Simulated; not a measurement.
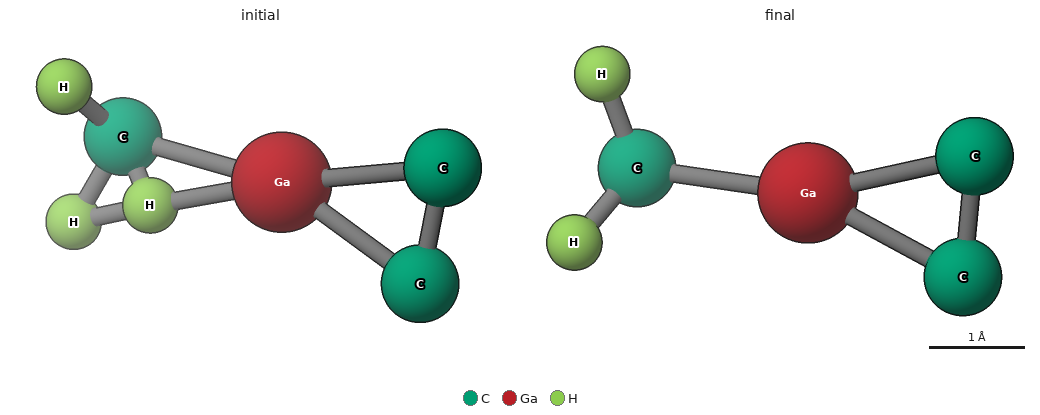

The structure of C₃H₃Ga before (left) and after (right) a relaxation, at one scale.

Style: ball-and-stick. Shown at a tilt.



Level of theory: RKS PBE-D4/def2-SVP.

Input file:
```yaml
crystal:
  periodic: [false, false, false]
  atoms:
    - {symbol: C, position_ang: [-0.429843, 0.987483, -0.495728]}
    - {symbol: Ga, position_ang: [0.266697, -0.618242, 0.307060]}
    - {symbol: C, position_ang: [1.197193, -1.780491, 1.525993]}
    - {symbol: C, position_ang: [0.655246, -2.478171, 0.610244]}
    - {symbol: H, position_ang: [-0.066127, 1.078584, -1.520111]}
    - {symbol: H, position_ang: [-0.103011, 1.855596, 0.078602]}
    - {symbol: H, position_ang: [0.123908, 0.889733, 0.091374]}
basis:
  gaussian: {orbitals: def2-SVP}
hamiltonian: {xc: pbe, dispersion: d4}
relax: {f_tol: 0.03, max_steps: 250}
```

Launched with:
```bash
dft run in.yaml --threads 2 --pin off --events-out ev --progress --plain --max-ram 4352MiB
```

Summarise the run.

Answer. H7 moves most after the best rigid fit: 1.17 Å. Largest moves by element: H 1.17 Å, C 0.42 Å, Ga 0.16 Å. Among the contacts that change: Ga2–H7 1.530 → 2.538 Å, H6–H7 0.992 → 1.807 Å, C1–H7 0.813 → 1.107 Å, C3–C4 1.272 → 1.293 Å. Bonds break: Ga2–H7 (1.53 → 2.54 Å). Bond angles that change, for instance: Ga2–C1–H7 49.6° → 109.6°, H6–C1–H7 60.8° → 109.4°, H5–C1–H7 117.5° → 109.4°. Over 9 geometry steps the energy falls by 7.188 eV. The largest force component goes from 19 to 0.03 eV/Å.

A run of the calculation behind this (7 atoms in its input) took 20 s on 2 threads of Intel Xeon Platinum 8259CL. The host was shared, so the time is rough. The program was a development build.
